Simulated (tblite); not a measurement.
## Run report: C3F6 (charge +1), geometry relaxation (part 1 of 3)

- system: C3F6, charge +1, multiplicity 2
- method: GFN2-xTB geometry optimisation, gas phase (tblite 0.8.0)

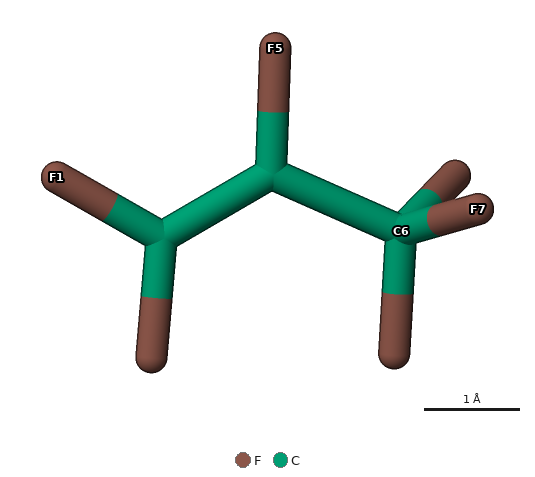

Figure 1. The starting structure (stick view, seen at a tilt; atoms are numbered from 1 in the order of the input).

Input
```
{"job": {"kind": "relax", "xc": "GFN2-xTB", "basis": "xTB"}, "charge": 1, "multiplicity": 2}
F      0.182600     2.375900    -0.976600
C     -0.332600     1.260000    -0.573600
F     -1.601000     1.201900    -0.632600
C      0.447900     0.278600    -0.110500
F      1.764500     0.423900    -0.038900
C     -0.016800    -1.065900     0.426800
F      0.288400    -1.178900     1.719300
F     -1.304000    -1.214000     0.293000
F      0.624300    -2.058700    -0.206700
```

The first line tells a small driver script what to run in tblite; the rest is the geometry in Å.

Machine: 1 CPU thread, shared host.

Command:
```bash
OMP_NUM_THREADS=1 python <driver script> task.json out
```

Output
```
step      E/eV     max force
  0    -929.03704    3.940
  1    -929.17007    1.662
  2    -929.21656    0.504
  3    -929.22677    0.243
  4    -929.23431    0.205
  5    -929.23745    0.161
  6    -929.23976    0.131
  7    -929.24092    0.083
  8    -929.24139    0.056
  9    -929.24157    0.034
 10    -929.24167    0.024
 11    -929.24172    0.020
 12    -929.24176    0.017
 13    -929.24181    0.021
 14    -929.24187    0.023
 15    -929.24195    0.027
 16    -929.24206    0.037
 17    -929.24221    0.040
 18    -929.24238    0.038
 19    -929.24253    0.033
 20    -929.24264    0.034
 21    -929.24273    0.033
 22    -929.24286    0.035
 23    -929.24301    0.036
 24    -929.24311    0.021
 25    -929.24315    0.021
 26    -929.24318    0.019
 27    -929.24322    0.019
 28    -929.24326    0.020
 29    -929.24330    0.019
 30    -929.24332    0.022
 31    -929.24336    0.023
 32    -929.24343    0.037
 33    -929.24360    0.057
 34    -929.24392    0.075
 35    -929.24448    0.118
 36    -929.24544    0.167
 37    -929.24726    0.201
 38    -929.25073    0.178
 39    -929.25104    0.422
 40    -929.25558    0.303
 41    -929.25740    0.261
 42    -929.25914    0.098
 43    -929.25975    0.065
 44    -929.26033    0.152
 45    -929.26104    0.082
 46    -929.26160    0.058
 47    -929.26223    0.086
 48    -929.26252    0.050
 49    -929.26282    0.052
 50    -929.26327    0.086
 51    -929.26349    0.050
 52    -929.26363    0.030
 53    -929.26376    0.031
 54    -929.26386    0.028
 55    -929.26400    0.025
 56    -929.26409    0.034
 57    -929.26418    0.030
 58    -929.26428    0.033
 59    -929.26438    0.030
 60    -929.26449    0.050
 61    -929.26458    0.029
 62    -929.26463    0.024
 63    -929.26465    0.021
 64    -929.26469    0.009
```

Trajectory as extended XYZ (Å, eV, eV/Å), 65 frames, from step=0 to step=64
```
9
Properties=species:S:1:pos:R:3:forces:R:3 step=0 energy=-929.03704
F     0.1826    2.3759   -0.9766   -0.4390  -0.3470   0.0770
C    -0.3326    1.2600   -0.5736   -1.0930   2.7610  -1.1360
F    -1.6010    1.2019   -0.6326   -0.0720   0.1070  -0.0960
C     0.4479    0.2786   -0.1105    3.3080  -1.8270   1.1140
F     1.7645    0.4239   -0.0389   -1.2370   0.0980  -0.2130
C    -0.0168   -1.0659    0.4268    0.1960  -1.5080   0.5820
F     0.2884   -1.1789    1.7193    0.0430   0.3120  -0.0960
F    -1.3040   -1.2140    0.2930   -0.4790  -0.0580  -0.1870
F     0.6243   -2.0587   -0.2067   -0.2260   0.4620  -0.0450
9
Properties=species:S:1:pos:R:3:forces:R:3 step=1 energy=-929.17007
F     0.1764    2.3709   -0.9755    0.0780   1.0680  -0.4460
C    -0.3482    1.2995   -0.5898    0.8820  -1.2560   0.6370
F    -1.6021    1.2034   -0.6340   -0.5090   0.1540  -0.1360
C     0.4952    0.2525   -0.0946   -1.3320   0.5760  -0.2770
F     1.7468    0.4253   -0.0419    1.0920   0.2970  -0.0590
C    -0.0140   -1.0875    0.4352   -0.0370  -0.7760   0.2830
F     0.2890   -1.1744    1.7179    0.0320   0.0830   0.3000
F    -1.3108   -1.2149    0.2904   -0.1470  -0.0130  -0.1250
F     0.6211   -2.0521   -0.2074   -0.0600  -0.1330  -0.1750
9
Properties=species:S:1:pos:R:3:forces:R:3 step=2 energy=-929.21656
F     0.1767    2.3817   -0.9800   -0.2150   0.2370  -0.1390
C    -0.3403    1.2895   -0.5845    0.1720  -0.0570   0.1090
F    -1.6075    1.2052   -0.6355    0.1300   0.1480  -0.0890
C     0.4851    0.2564   -0.0962   -0.0290   0.1960  -0.0030
F     1.7568    0.4285   -0.0428    0.1370   0.1490  -0.0880
C    -0.0141   -1.0973    0.4388   -0.0840  -0.4610   0.1860
F     0.2894   -1.1732    1.7210    0.0190   0.0400   0.2480
F    -1.3129   -1.2151    0.2888   -0.0900  -0.0710  -0.0760
F     0.6202   -2.0529   -0.2093   -0.0400  -0.1800  -0.1480
9
Properties=species:S:1:pos:R:3:forces:R:3 step=3 energy=-929.22677
F     0.1727    2.3870   -0.9830   -0.2180   0.0780  -0.0750
C    -0.3369    1.2889   -0.5826    0.0260   0.2000  -0.0080
F    -1.6059    1.2080   -0.6373    0.1860   0.1100  -0.0650
C     0.4853    0.2593   -0.0958    0.1240  -0.0300   0.0940
F     1.7597    0.4315   -0.0446    0.0080   0.1130  -0.0780
C    -0.0155   -1.1076    0.4429   -0.0260  -0.1740   0.0890
F     0.2898   -1.1721    1.7257   -0.0140  -0.0160   0.1430
F    -1.3150   -1.2164    0.2872   -0.0250  -0.1020  -0.0290
F     0.6192   -2.0560   -0.2121   -0.0620  -0.1770  -0.0710
9
Properties=species:S:1:pos:R:3:forces:R:3 step=4 energy=-929.23431
F     0.1651    2.3938   -0.9874   -0.1350   0.0190  -0.0410
C    -0.3331    1.2924   -0.5810   -0.0080   0.2010  -0.0230
F    -1.6015    1.2127   -0.6402    0.1250   0.0550  -0.0380
C     0.4871    0.2602   -0.0932    0.1680  -0.0700   0.0950
F     1.7633    0.4367   -0.0477   -0.0980   0.0560  -0.0530
C    -0.0168   -1.1194    0.4480    0.0310   0.0730  -0.0180
F     0.2897   -1.1718    1.7322   -0.0520  -0.0840   0.0060
F    -1.3172   -1.2198    0.2853    0.0630  -0.1190   0.0260
F     0.6169   -2.0621   -0.2157   -0.0940  -0.1330   0.0460
9
Properties=species:S:1:pos:R:3:forces:R:3 step=5 energy=-929.23745
F     0.1594    2.3984   -0.9906   -0.0580   0.0170  -0.0300
C    -0.3305    1.2959   -0.5799   -0.0050   0.1220  -0.0030
F    -1.5980    1.2159   -0.6424    0.0620   0.0170  -0.0180
C     0.4896    0.2603   -0.0907    0.0620  -0.0240   0.0480
F     1.7641    0.4403   -0.0501   -0.0430   0.0320  -0.0290
C    -0.0169   -1.1242    0.4502    0.0520   0.1240  -0.0580
F     0.2887   -1.1731    1.7355   -0.0560  -0.1030  -0.0530
F    -1.3171   -1.2234    0.2848    0.0820  -0.1000   0.0430
F     0.6141   -2.0673   -0.2166   -0.0940  -0.0850   0.0990
9
Properties=species:S:1:pos:R:3:forces:R:3 step=6 energy=-929.23976
F     0.1542    2.4028   -0.9938    0.0200   0.0330  -0.0260
C    -0.3282    1.3000   -0.5786    0.0080   0.0240   0.0230
F    -1.5943    1.2186   -0.6444   -0.0200  -0.0160  -0.0010
C     0.4917    0.2607   -0.0884   -0.0180   0.0430  -0.0080
F     1.7646    0.4437   -0.0525    0.0120   0.0130  -0.0060
C    -0.0160   -1.1259    0.4509    0.0440   0.0860  -0.0600
F     0.2869   -1.1761    1.7371   -0.0380  -0.0870  -0.0680
F    -1.3155   -1.2281    0.2853    0.0550  -0.0560   0.0380
F     0.6100   -2.0730   -0.2153   -0.0620  -0.0390   0.1090
9
Properties=species:S:1:pos:R:3:forces:R:3 step=7 energy=-929.24092
F     0.1518    2.4055   -0.9959    0.0490   0.0310  -0.0190
C    -0.3270    1.3027   -0.5776   -0.0030  -0.0090   0.0250
F    -1.5926    1.2197   -0.6454   -0.0450  -0.0270   0.0080
C     0.4926    0.2619   -0.0873   -0.0430   0.0630  -0.0320
F     1.7649    0.4457   -0.0538    0.0420   0.0070   0.0050
C    -0.0148   -1.1251    0.4501    0.0150   0.0160  -0.0360
F     0.2853   -1.1793    1.7366   -0.0100  -0.0510  -0.0450
F    -1.3137   -1.2316    0.2863    0.0120  -0.0130   0.0180
F     0.6069   -2.0767   -0.2126   -0.0170  -0.0190   0.0760
9
Properties=species:S:1:pos:R:3:forces:R:3 step=8 energy=-929.24139
F     0.1518    2.4066   -0.9968    0.0390   0.0160  -0.0110
C    -0.3269    1.3041   -0.5770   -0.0080   0.0010   0.0150
F    -1.5926    1.2196   -0.6456   -0.0360  -0.0190   0.0090
C     0.4926    0.2633   -0.0874   -0.0190   0.0440  -0.0280
F     1.7654    0.4465   -0.0542    0.0280   0.0090   0.0060
C    -0.0140   -1.1240    0.4489   -0.0080  -0.0260  -0.0130
F     0.2845   -1.1816    1.7355    0.0080  -0.0180  -0.0160
F    -1.3126   -1.2331    0.2870   -0.0160   0.0120   0.0010
F     0.6054   -2.0785   -0.2100    0.0120  -0.0180   0.0360
9
Properties=species:S:1:pos:R:3:forces:R:3 step=9 energy=-929.24157
F     0.1526    2.4070   -0.9972    0.0190   0.0030  -0.0070
C    -0.3272    1.3049   -0.5766   -0.0120   0.0130   0.0080
F    -1.5932    1.2191   -0.6454   -0.0130  -0.0080   0.0080
C     0.4925    0.2644   -0.0879    0.0000   0.0130  -0.0150
F     1.7658    0.4468   -0.0542    0.0070   0.0110   0.0050
C    -0.0139   -1.1239    0.4482   -0.0130  -0.0310  -0.0030
F     0.2844   -1.1827    1.7347    0.0130   0.0000  -0.0020
F    -1.3126   -1.2334    0.2873   -0.0200   0.0180  -0.0070
F     0.6051   -2.0794   -0.2084    0.0200  -0.0190   0.0140
9
Properties=species:S:1:pos:R:3:forces:R:3 step=10 energy=-929.24167
F     0.1533    2.4073   -0.9976    0.0020  -0.0070  -0.0040
C    -0.3277    1.3055   -0.5763   -0.0060   0.0150   0.0050
F    -1.5937    1.2187   -0.6452    0.0030   0.0030   0.0060
C     0.4925    0.2651   -0.0884    0.0080  -0.0090  -0.0040
F     1.7661    0.4472   -0.0541   -0.0110   0.0120   0.0040
C    -0.0141   -1.1244    0.4477   -0.0080  -0.0200  -0.0030
F     0.2845   -1.1833    1.7343    0.0100   0.0090   0.0010
F    -1.3129   -1.2332    0.2874   -0.0130   0.0160  -0.0090
F     0.6054   -2.0802   -0.2074    0.0150  -0.0180   0.0040
9
Properties=species:S:1:pos:R:3:forces:R:3 step=11 energy=-929.24172
F     0.1536    2.4075   -0.9979   -0.0060  -0.0090  -0.0020
C    -0.3279    1.3061   -0.5760   -0.0010   0.0070   0.0060
F    -1.5940    1.2186   -0.6450    0.0100   0.0090   0.0060
C     0.4926    0.2654   -0.0888    0.0040  -0.0180   0.0010
F     1.7662    0.4477   -0.0540   -0.0160   0.0110   0.0040
C    -0.0143   -1.1252    0.4475    0.0000  -0.0060  -0.0060
F     0.2848   -1.1834    1.7341    0.0050   0.0120  -0.0020
F    -1.3133   -1.2329    0.2872   -0.0020   0.0100  -0.0080
F     0.6057   -2.0811   -0.2067    0.0050  -0.0150   0.0030
9
Properties=species:S:1:pos:R:3:forces:R:3 step=12 energy=-929.24176
F     0.1538    2.4075   -0.9983   -0.0070  -0.0100  -0.0020
C    -0.3280    1.3066   -0.5756    0.0040  -0.0040   0.0080
F    -1.5940    1.2188   -0.6447    0.0080   0.0110   0.0050
C     0.4926    0.2653   -0.0890   -0.0030  -0.0170   0.0010
F     1.7660    0.4484   -0.0538   -0.0140   0.0090   0.0050
C    -0.0144   -1.1260    0.4472    0.0070   0.0040  -0.0100
F     0.2851   -1.1834    1.7339    0.0000   0.0130  -0.0050
F    -1.3136   -1.2325    0.2869    0.0080   0.0040  -0.0070
F     0.6060   -2.0821   -0.2061   -0.0040  -0.0100   0.0040
9
Properties=species:S:1:pos:R:3:forces:R:3 step=13 energy=-929.24181
F     0.1538    2.4074   -0.9988   -0.0050  -0.0080  -0.0010
C    -0.3280    1.3071   -0.5748    0.0050  -0.0150   0.0090
F    -1.5939    1.2191   -0.6443    0.0020   0.0130   0.0060
C     0.4925    0.2650   -0.0894   -0.0080  -0.0090  -0.0010
F     1.7656    0.4493   -0.0536   -0.0050   0.0050   0.0080
C    -0.0144   -1.1268    0.4466    0.0130   0.0100  -0.0130
F     0.2855   -1.1830    1.7336   -0.0040   0.0150  -0.0080
F    -1.3139   -1.2319    0.2864    0.0150  -0.0030  -0.0050
F     0.6063   -2.0834   -0.2053   -0.0130  -0.0070   0.0050
9
Properties=species:S:1:pos:R:3:forces:R:3 step=14 energy=-929.24187
F     0.1539    2.4069   -0.9993    0.0000  -0.0070   0.0000
C    -0.3281    1.3074   -0.5737    0.0040  -0.0210   0.0080
F    -1.5938    1.2198   -0.6436   -0.0090   0.0110   0.0070
C     0.4923    0.2643   -0.0899   -0.0090   0.0030  -0.0040
F     1.7648    0.4507   -0.0530    0.0090   0.0000   0.0100
C    -0.0142   -1.1277    0.4455    0.0150   0.0120  -0.0130
F     0.2859   -1.1822    1.7330   -0.0080   0.0180  -0.0080
F    -1.3139   -1.2311    0.2856    0.0190  -0.0120  -0.0040
F     0.6065   -2.0854   -0.2041   -0.0210  -0.0040   0.0030
9
Properties=species:S:1:pos:R:3:forces:R:3 step=15 energy=-929.24195
F     0.1541    2.4060   -1.0000    0.0060  -0.0040   0.0000
C    -0.3282    1.3075   -0.5723   -0.0040  -0.0200   0.0040
F    -1.5939    1.2209   -0.6425   -0.0190   0.0080   0.0080
C     0.4920    0.2635   -0.0906   -0.0020   0.0150  -0.0060
F     1.7640    0.4523   -0.0520    0.0230  -0.0050   0.0130
C    -0.0137   -1.1285    0.4438    0.0120   0.0070  -0.0090
F     0.2863   -1.1807    1.7320   -0.0090   0.0220  -0.0050
F    -1.3136   -1.2302    0.2845    0.0160  -0.0210  -0.0030
F     0.6064   -2.0879   -0.2026   -0.0240  -0.0040  -0.0020
9
Properties=species:S:1:pos:R:3:forces:R:3 step=16 energy=-929.24206
F     0.1545    2.4045   -1.0008    0.0100  -0.0020   0.0010
C    -0.3286    1.3074   -0.5703   -0.0110  -0.0090  -0.0020
F    -1.5943    1.2224   -0.6408   -0.0250   0.0020   0.0110
C     0.4917    0.2625   -0.0917    0.0110   0.0250  -0.0070
F     1.7631    0.4543   -0.0503    0.0330  -0.0090   0.0140
C    -0.0128   -1.1294    0.4414    0.0040  -0.0020  -0.0030
F     0.2868   -1.1782    1.7306   -0.0080   0.0270   0.0000
F    -1.3129   -1.2294    0.2830    0.0070  -0.0280  -0.0040
F     0.6060   -2.0913   -0.2006   -0.0210  -0.0050  -0.0090
9
Properties=species:S:1:pos:R:3:forces:R:3 step=17 energy=-929.24221
F     0.1552    2.4023   -1.0018    0.0120   0.0010   0.0000
C    -0.3294    1.3071   -0.5677   -0.0170   0.0080  -0.0090
F    -1.5952    1.2246   -0.6382   -0.0230  -0.0060   0.0140
C     0.4916    0.2615   -0.0933    0.0250   0.0280  -0.0080
F     1.7625    0.4567   -0.0478    0.0350  -0.0130   0.0140
C    -0.0115   -1.1305    0.4380   -0.0090  -0.0120   0.0040
F     0.2873   -1.1740    1.7286   -0.0040   0.0310   0.0040
F    -1.3118   -1.2289    0.2809   -0.0070  -0.0320  -0.0040
F     0.6050   -2.0960   -0.1983   -0.0110  -0.0060  -0.0150
9
Properties=species:S:1:pos:R:3:forces:R:3 step=18 energy=-929.24238
F     0.1560    2.3998   -1.0029    0.0070   0.0060  -0.0020
C    -0.3306    1.3067   -0.5650   -0.0130   0.0240  -0.0130
F    -1.5967    1.2269   -0.6350   -0.0100  -0.0160   0.0170
C     0.4920    0.2607   -0.0952    0.0310   0.0200  -0.0070
F     1.7624    0.4592   -0.0446    0.0240  -0.0140   0.0110
C    -0.0101   -1.1319    0.4343   -0.0210  -0.0170   0.0090
F     0.2877   -1.1686    1.7265    0.0010   0.0310   0.0040
F    -1.3107   -1.2289    0.2783   -0.0200  -0.0300  -0.0040
F     0.6035   -2.1012   -0.1961    0.0020  -0.0050  -0.0160
9
Properties=species:S:1:pos:R:3:forces:R:3 step=19 energy=-929.24253
F     0.1566    2.3983   -1.0035   -0.0010   0.0110  -0.0050
C    -0.3315    1.3066   -0.5636   -0.0020   0.0280  -0.0090
F    -1.5980    1.2283   -0.6325    0.0090  -0.0200   0.0190
C     0.4927    0.2607   -0.0965    0.0210   0.0040  -0.0050
F     1.7630    0.4604   -0.0423    0.0060  -0.0120   0.0070
C    -0.0095   -1.1329    0.4321   -0.0250  -0.0110   0.0040
F     0.2878   -1.1642    1.7253    0.0030   0.0240   0.0000
F    -1.3101   -1.2299    0.2766   -0.0240  -0.0230  -0.0020
F     0.6023   -2.1045   -0.1952    0.0120   0.0000  -0.0080
9
Properties=species:S:1:pos:R:3:forces:R:3 step=20 energy=-929.24264
F     0.1568    2.3981   -1.0039   -0.0080   0.0140  -0.0070
C    -0.3318    1.3069   -0.5633    0.0140   0.0190  -0.0010
F    -1.5985    1.2284   -0.6311    0.0220  -0.0190   0.0170
C     0.4935    0.2611   -0.0971    0.0030  -0.0100  -0.0040
F     1.7639    0.4604   -0.0411   -0.0100  -0.0100   0.0030
C    -0.0097   -1.1336    0.4314   -0.0180  -0.0010  -0.0070
F     0.2877   -1.1617    1.7249    0.0020   0.0150  -0.0060
F    -1.3102   -1.2313    0.2759   -0.0180  -0.0150   0.0010
F     0.6017   -2.1056   -0.1952    0.0140   0.0060   0.0030
9
Properties=species:S:1:pos:R:3:forces:R:3 step=21 energy=-929.24273
F     0.1568    2.3984   -1.0045   -0.0130   0.0150  -0.0080
C    -0.3317    1.3076   -0.5629    0.0240   0.0050   0.0070
F    -1.5985    1.2282   -0.6297    0.0260  -0.0140   0.0150
C     0.4941    0.2612   -0.0977   -0.0140  -0.0140  -0.0050
F     1.7645    0.4604   -0.0402   -0.0170  -0.0110   0.0020
C    -0.0101   -1.1342    0.4306   -0.0090   0.0080  -0.0130
F     0.2877   -1.1595    1.7244   -0.0020   0.0090  -0.0120
F    -1.3107   -1.2326    0.2753   -0.0070  -0.0090   0.0030
F     0.6015   -2.1066   -0.1950    0.0110   0.0110   0.0120
```

Cost: the GFN2-xTB geometry optimisation behind this (9 atoms in its input) took 0.24 s of wall time on one thread of Arm Neoverse V2. The machine was shared with other jobs, which can slow a run.
